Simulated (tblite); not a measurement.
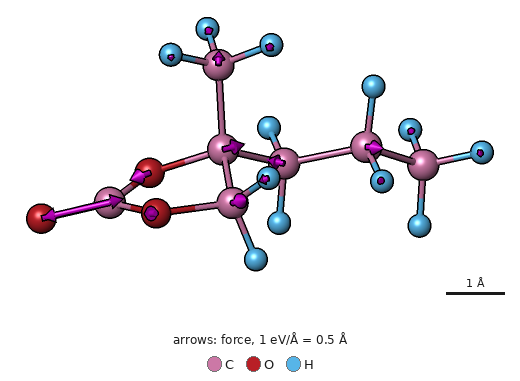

Starting geometry of C₇H₁₂O₃ with the computed forces as purple arrows. Style: ball-and-stick. Shown at a tilt.

All numbers below come from GFN2-xTB geometry optimisation, gas phase (tblite 0.8.0). 

Is this structure relaxed? If not, where do the atoms go?

Answer. It isn't relaxed: the largest force vector, on an O atom, is 2.97 eV/Å. The final displacements have little in common with the starting forces (cosine between the two patterns 0.10). An H atom moves most after the best rigid fit: 0.52 Å. By element the largest moves are H 0.52 Å, O 0.50 Å, C 0.28 Å. Among the contacts that change: C–O 1.223 → 1.186 Å, C–C 1.520 → 1.549 Å, C–O 1.356 → 1.336 Å, C–C 1.511 → 1.527 Å. Among the angles between lasting bonds that change: C–O–C 106.5° → 110.4°, C–O–C 107.7° → 111.4°, C–C–H 112.6° → 110.3°. Among other motions, torsion angles change about C–C by about 30°, C–O by about 25°, C–O by about 25°. After 89 geometry steps the energy has fallen by 18.2 kJ/mol. Cost: 0.91 s on 1 thread of Intel(R) Xeon(R) Platinum 8488C (shared host).
